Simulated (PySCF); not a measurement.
C$_{6}$H$_{11}$NSSi$_{2}$

The calculation's input:

```
{"job": {"kind": "nmr", "xc": "PBE0", "basis": "pcSseg-1"}, "charge": 0, "multiplicity": 1}
S      5.318734     0.771521    -0.305571
Si     3.638345    -0.189919     0.641628
Si     1.705339     0.477016    -0.418220
N      0.447971    -0.261880     0.505753
C     -0.916166    -0.177858     0.296826
C     -1.797284    -0.817502     1.168552
C     -3.162401    -0.738249     0.973797
C     -3.675858    -0.020441    -0.092908
C     -2.806683     0.615263    -0.963888
C     -1.440641     0.539825    -0.774455
H      5.020197     0.442957    -1.553158
H      3.836552     0.238135     2.023266
H      3.939330    -1.624635     0.602666
H      1.633597     0.005285    -1.815077
H      1.508378     1.934742    -0.462009
H      0.676552    -0.815532     1.317773
H     -1.400182    -1.379344     2.003822
H     -3.827997    -1.239419     1.661385
H     -4.742590     0.042723    -0.244059
H     -3.195039     1.179061    -1.799598
H     -0.769077     1.035192    -1.457591
```

Run with:

```sh
OMP_NUM_THREADS=1 python probes_run.py task.json out
```

Geometry: GFN2-xTB.

The calculation used PBE0/pcSseg-1, SCF density, gas phase, non-relativistic (PySCF 2.14.0).

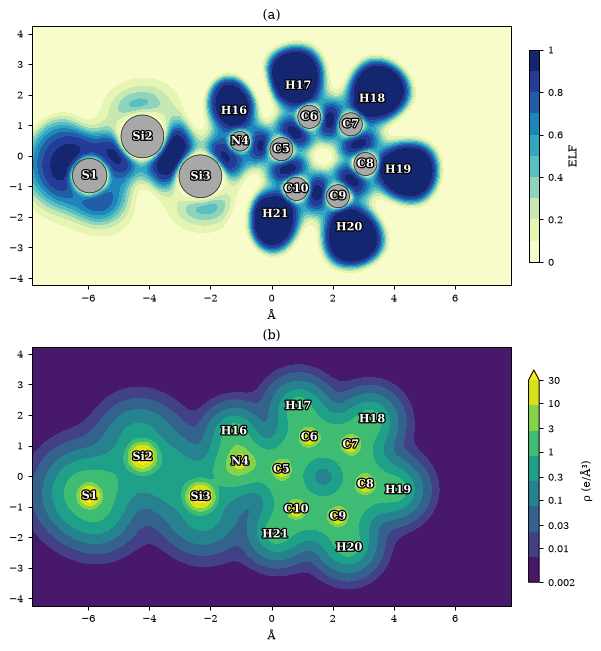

Figure 1. (a) electron localisation function; (b) total electron density on the plane of atoms Si3, N4 and C5. Grey discs cover the atomic cores in the ELF map.

Interpret the plot.

- The section cuts through S, Si, N, C and H sites.
- C–C (1.38 Å): ρ at the midpoint is about 2.1 e/Å³; the ELF peaks at about 0.95 between the atoms; localised, covalent bonding.
- C–N (1.38 Å): ρ is about 2.2 e/Å³ halfway; the ELF peaks at about 0.90 between the atoms; a covalent bond.
- Si–N (1.73 Å): ρ at the midpoint is about 1.1 e/Å³; the ELF peaks at about 0.90 between the atoms (a polar covalent bond).
- Si–S (2.16 Å): ρ is about 0.81 e/Å³ halfway; the ELF peaks at about 0.90 between the atoms; a shared electron pair.
- Si–Si (2.30 Å): ρ is about 0.69 e/Å³ halfway; the ELF peaks at about 1 between the atoms; a shared electron pair.
- The ELF also peaks beside S1, away from the bonds: lone-pair regions.

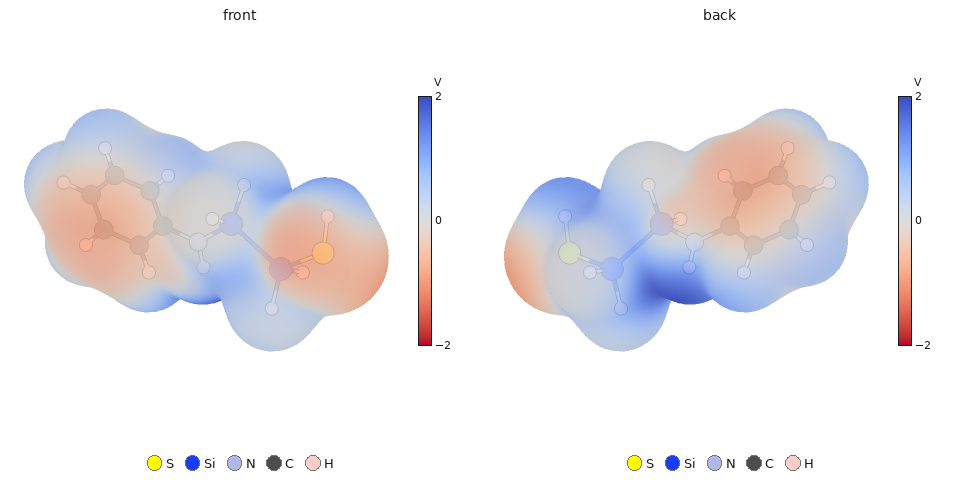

Figure 2. The electrostatic potential painted on the density surface at 0.001 e/bohr³, seen from the front and from behind; the colour scale runs from red (negative) to blue (positive).

Which sites attract a positive test charge, and which a negative one?

A positive charge is drawn to the negative regions and a negative charge to the positive ones. The most negative region (about −0.8 V) lies over S1, C7, C8 and C9, the most positive (about +1.9 V) over Si2 and H16.

What dipole moment does the calculation give?

Its dipole moment is 1.43 D.

Timing: the PBE0/pcSseg-1 NMR shielding run behind this (21 atoms in its input) took 2.2 min on one thread of Arm Neoverse N1, with a peak memory of 1.1 GiB. The host was shared with other jobs, which can slow a run.
